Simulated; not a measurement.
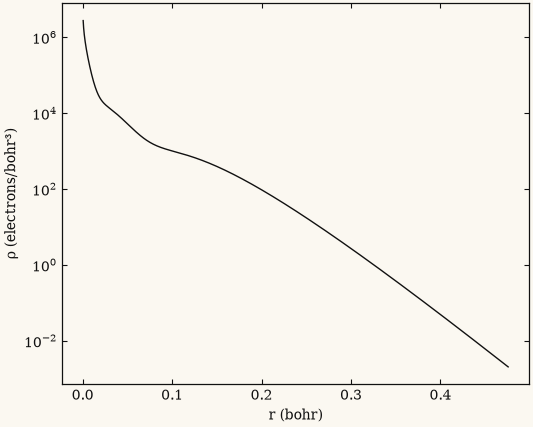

Np with charge +67.5 in the configuration [Ne] 3s1.5 3p6 3d8 (3s: 1 up, 0.5 down, 3d: 5 up, 3 down). The calculation used the in-house radial solver at this level: scalar-relativistic Kohn-Sham, r2SCAN, spin-polarised, spherical densities, finite nucleus.

The plot shows the electron density ρ(r) on a logarithmic scale.

Question: What does the plot show?

Answer: The density falls from 2.7×10⁶ electrons/bohr³ at the inner end (r = 0.00054 bohr) to 0.001 at r = 0.492 bohr, a common measure of the size of an atom or ion. The steps in the slope mark the shells; the radial density has its minima at 0.017 and 0.082 bohr.

The run behind this took 0.17 s of wall time on one thread (processor not recorded).
